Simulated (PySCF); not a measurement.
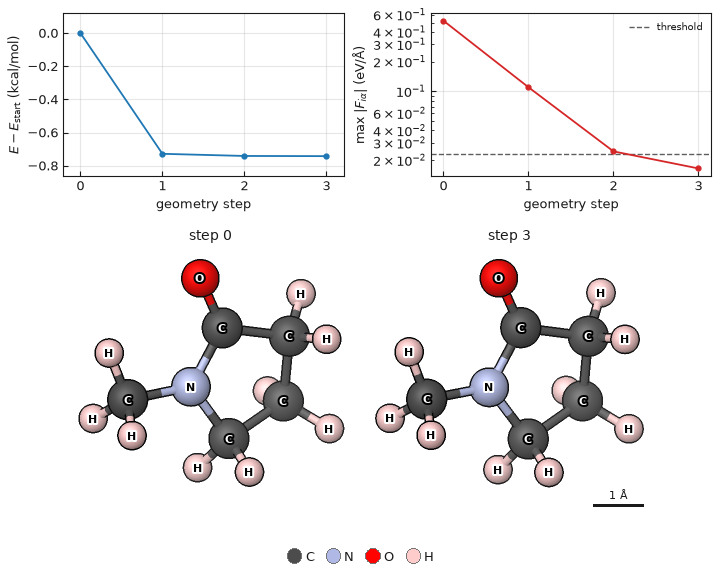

First and last geometry of a relaxation of C5H9NO, with the history of the run. Style: ball-and-stick. Shown at a tilt.

The start comes from GFN2-xTB.

Computed with PBE0-D3(BJ)/def2-SVP geometry optimisation, gas phase (PySCF). 

Read the history and describe the run.

Answer. It converged. Over 3 geometry steps the energy falls by 0.74 kcal/mol. The largest force component goes from 0.52 to 0.016 eV/Å. The largest moves after the best rigid fit, 0.052 Å, are those of H atoms. By element the largest moves are H 0.052 Å, N 0.038 Å, C 0.021 Å, O 0.015 Å. Near-neighbour distances that change, for instance: C–N 1.350 → 1.368 Å, C–H 1.099 → 1.109 Å. The run took of the order of 50 core-seconds on a shared host.

| step | E − E(0), kcal/mol | largest force component, eV/Å |
| --- | --- | --- |
| 0 | 0.00 | 0.5213 |
| 1 | -0.73 | 0.1099 |
| 2 | -0.74 | 0.0245 |
| 3 | -0.74 | 0.0165 |
